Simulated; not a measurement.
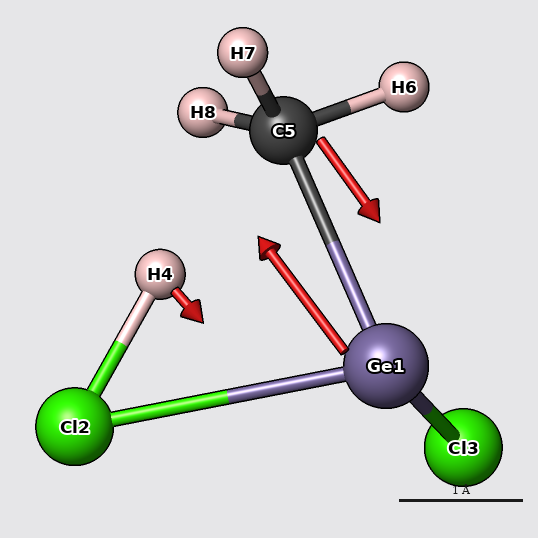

Arrows show the forces on the atoms, 2 Å of arrow for 1 eV/Å; forces under a tenth of the largest aren't drawn. Level of theory: PBE0-D4/def2-SVP.

> On which atom is the force largest, and how large is it?

On Ge1: 0.64 eV/Å.

> Which bond do the forces act along most?

Ge1–C5, now 2.216 Å: the forces pull its atoms together, so a first step downhill shortens it.

List the force components in the frame of the picture (x right, y up, z towards the viewer), in eV/Å.

```json
{"atom": "Ge1", "Fx": "−0.36", "Fy": "0.48", "Fz": "−0.22"}
{"atom": "Cl2", "Fx": "0.02", "Fy": "0.02", "Fz": "−0.01"}
{"atom": "Cl3", "Fx": "−0.01", "Fy": "0.01", "Fz": "0.02"}
{"atom": "H4", "Fx": "0.12", "Fy": "−0.14", "Fz": "0.07"}
{"atom": "C5", "Fx": "0.25", "Fy": "−0.34", "Fz": "0.16"}
{"atom": "H6", "Fx": "−0.01", "Fy": "−0.01", "Fz": "0.00"}
{"atom": "H7", "Fx": "0.00", "Fy": "−0.01", "Fz": "0.00"}
{"atom": "H8", "Fx": "−0.01", "Fy": "−0.01", "Fz": "0.00"}
```

Timing: the PBE0-D4/def2-SVP run behind this (8 atoms in its input) took 50 s of wall time on 4 threads of Arm Neoverse V1. Command: `dft run in.yaml --threads 4 --pin off --events-out ev --progress --plain --max-ram 9574MiB`. The host was shared, so the time is rough. The program was a development build.
